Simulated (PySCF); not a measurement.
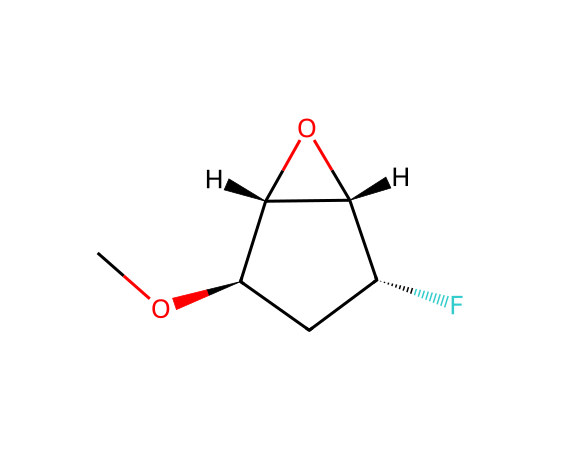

2D structure.

**Transcribe the drawing into SMILES.**

CO[C@@H]1C[C@@H](F)[C@H]2O[C@H]21

**What is the molecular formula?**

C6H9FO2.

**An optimisation with GFN2-xTB gave a structure of which point group?**

C1.

More results for the same structure follow; atom numbers are the same in all pictures, views and colours differ. The computed structure is the end point of a GFN2-xTB optimisation. No frequency run is at hand to confirm it as a minimum.

## Dipole moment

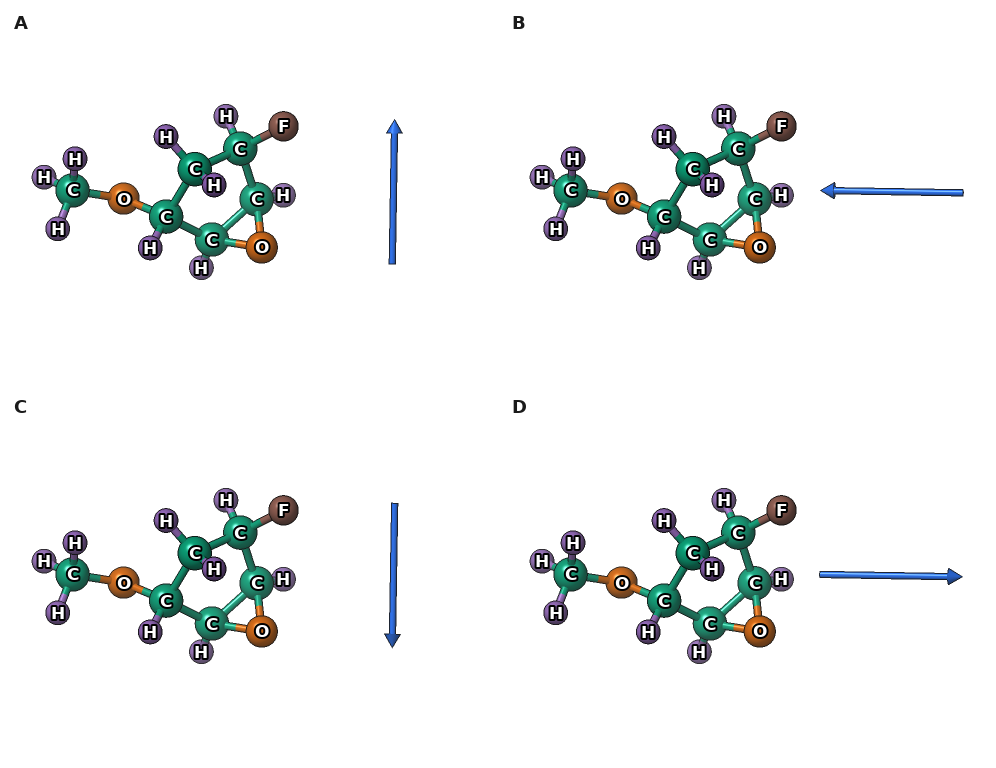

The same molecule four times, each with an arrow. No frequency run is at hand to confirm it as a minimum. Level of theory: PBE0/def2-SVPD, gas phase (PySCF 2.14.0).

**Which arrow points along the dipole moment, from the negative to the positive end?**

B. The dipole moment is 2.92 D.

## Bond orders

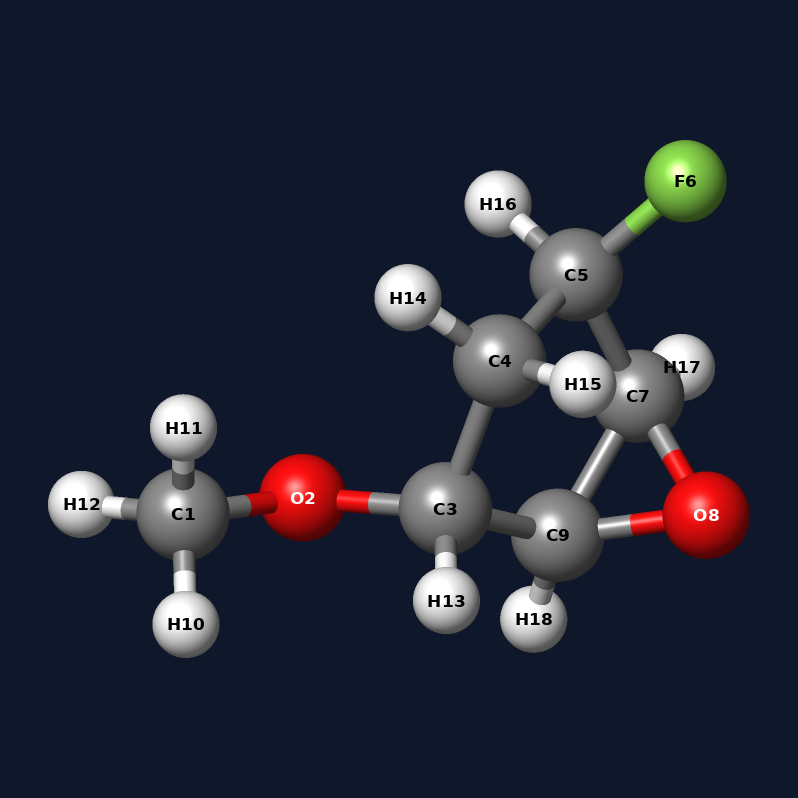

Every bond is drawn as one stick. No frequency run is at hand to confirm it as a minimum. Method: PBE0/pcSseg-1 (PySCF 2.14.0).

List the Mayer bond orders of C1–O2, O2–C3, C3–C4, C3–C9, C4–C5, C5–F6, C5–C7, C7–O8, C7–C9, O8–C9 (bonds between heavy atoms, one of each equivalent set).

```csv
bond,Mayer order,length (Å)
C1–O2,0.93,1.408
O2–C3,0.90,1.410
C3–C4,0.99,1.543
C3–C9,0.98,1.523
C4–C5,1.00,1.534
C5–F6,0.89,1.375
C5–C7,0.98,1.517
C7–O8,0.93,1.399
C7–C9,0.96,1.464
O8–C9,0.93,1.392
```

## Charges

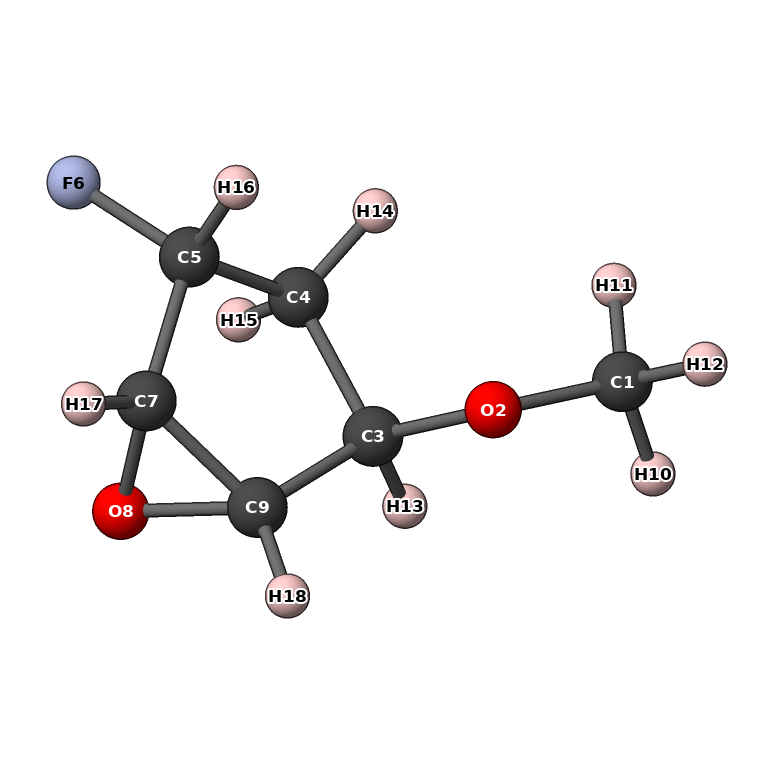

The questions are on Hirshfeld charges. No frequency run is at hand to confirm it as a minimum. Method: PBE0/pcSseg-1, gas phase (PySCF 2.14.0).

List the Hirshfeld charges.

| atom | value (e) |
| --- | --- |
| C1 | −0.04 |
| O2 | −0.14 |
| C3 | 0.04 |
| C4 | −0.09 |
| C5 | 0.06 |
| F6 | −0.12 |
| C7 | 0.01 |
| O8 | −0.15 |
| C9 | 0.02 |
| H10 | 0.04 |
| H11 | 0.04 |
| H12 | 0.05 |
| H13 | 0.04 |
| H14 | 0.04 |
| H15 | 0.04 |
| H16 | 0.05 |
| H17 | 0.06 |
| H18 | 0.05 |

## NMR shielding

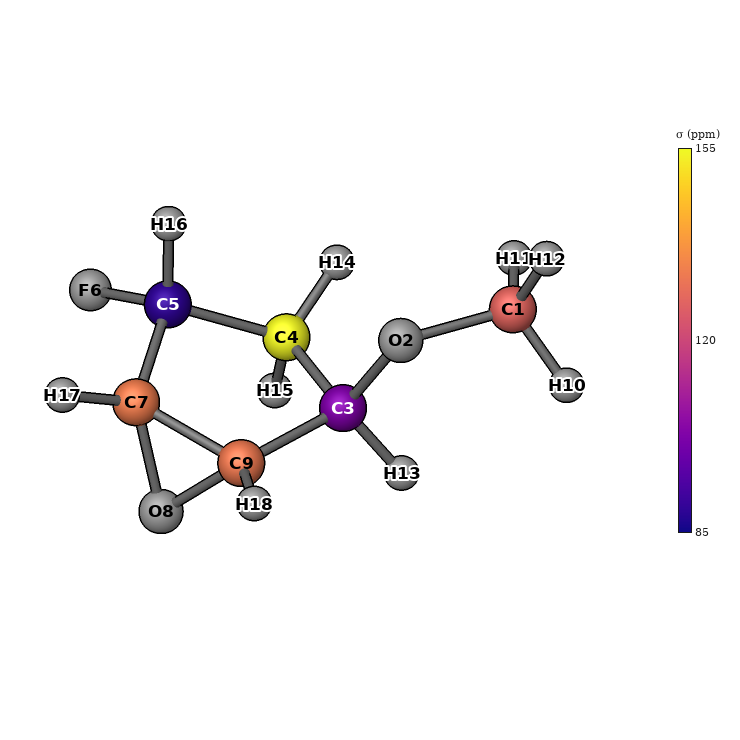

Atoms are coloured by their isotropic NMR shieldings (C only, the others grey). No frequency run is at hand to confirm it as a minimum. Method: GIAO PBE0/pcSseg-1 NMR shielding, non-relativistic, gas phase (PySCF 2.14.0).

**Which C atom is the most shielded (lowest chemical shift)?**

C4 (154.4 ppm).

**Which C atom is the least shielded (highest chemical shift)?**

C5 (89.2 ppm).

**How wide is the range of C shifts?**

65.2 ppm.

List the isotropic NMR shieldings of the C atoms.

| atom | σ (ppm) |
| --- | --- |
| C1 | 127.5 |
| C3 | 103.0 |
| C4 | 154.4 |
| C5 | 89.2 |
| C7 | 132.7 |
| C9 | 131.9 |

Wall time of the runs with 18 atoms in the input: PBE0/pcSseg-1 NMR shielding, 31 s; TDDFT PBE0/def2-SVPD, 59 s. They ran on one thread of Arm Neoverse V1. This isn't a like-for-like benchmark. The hosts were shared with other jobs.
